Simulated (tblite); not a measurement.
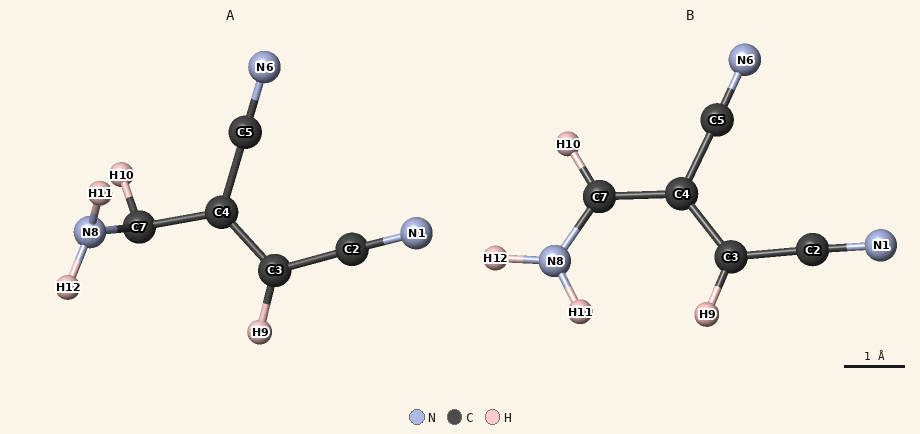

Two geometries of C5H4N3 (multiplicity 2), drawn at one scale. One is the start of a relaxation, the other its converged end. Style: ball-and-stick. Shown face on.

These are results of tblite, GFN2-xTB geometry optimisation, gas phase, not measurements. 

Q: Which of the two is the end point?

A: Structure B is the relaxed one. The largest move after the best rigid fit is that of H11, 2.16 Å. Largest moves by element: H 2.16 Å, N 0.92 Å, C 0.80 Å. Among the contacts that change: C4–C7 1.486 → 1.386 Å, C7–N8 1.432 → 1.348 Å, C3–C4 1.343 → 1.402 Å, C7–H10 1.125 → 1.080 Å. Among the angles between lasting bonds that change: C4–C7–N8 107.4° → 125.0°, C4–C7–H10 107.1° → 118.9°, N8–C7–H10 110.0° → 116.0°. The energy falls by 217.8 kJ/mol in 85 geometry steps.

Run time: the GFN2-xTB geometry optimisation behind this (12 atoms in its input) took 0.34 s (wall time) on one thread of Arm Neoverse V2, with a peak memory of 0.18 GiB. The host was shared with other jobs, which can slow a run.
